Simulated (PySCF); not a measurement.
The calculation's input:

```
{"job": {"kind": "nmr", "xc": "PBE0", "basis": "pcSseg-1"}, "charge": 0, "multiplicity": 1}
C      3.462719    -0.013957    -0.361493
C      2.567055     0.364430     0.792413
O      2.949926     0.902983     1.802128
C      1.187949     0.017746     0.565183
C      0.028030    -0.286999     0.402516
Si    -1.766796    -0.641744     0.073787
C     -2.761465    -0.269791     1.649091
P     -2.529062     0.662978    -1.601073
H      3.136222     0.508121    -1.259657
H      3.385813    -1.083767    -0.547972
H      4.492162     0.251183    -0.134336
H     -1.851735    -2.047182    -0.348205
H     -3.820401    -0.455177     1.490254
H     -2.648065     0.768309     1.951254
H     -2.431424    -0.892915     2.474341
H     -1.462638     0.402350    -2.444350
H     -1.945289     1.825461    -1.127233
```

Run with:

```sh
OMP_NUM_THREADS=1 python probes_run.py task.json out
```

Geometry: GFN2-xTB.

All numbers below come from PBE0/pcSseg-1, SCF density, gas phase, non-relativistic (PySCF 2.14.0).

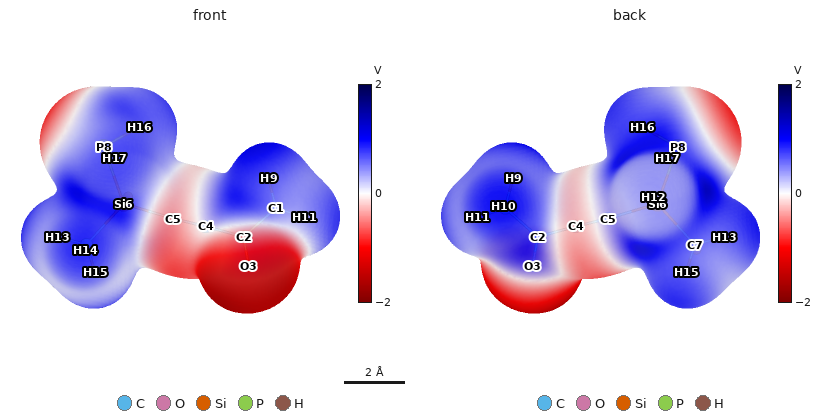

C₅H₉OPSi. The molecular electrostatic potential painted on the density surface at 0.002 e/bohr³, seen from the front and from behind; the colour scale runs from red (negative) to blue (positive).

Q: Where is the surface potential most negative and most positive?

A: The most negative region (about −1.7 V) lies over O3, the most positive (about +1.2 V) over Si6. O3 is a likely acceptor of a hydrogen bond.

Q: How polar is the molecule by this calculation?

A: Its dipole moment is 2.26 D.

The PBE0/pcSseg-1 NMR shielding run behind this (17 atoms in its input) needed 78 s (wall time) on one thread of Arm Neoverse N1, with a peak memory of 0.91 GiB. The host was shared, so the time is rough.
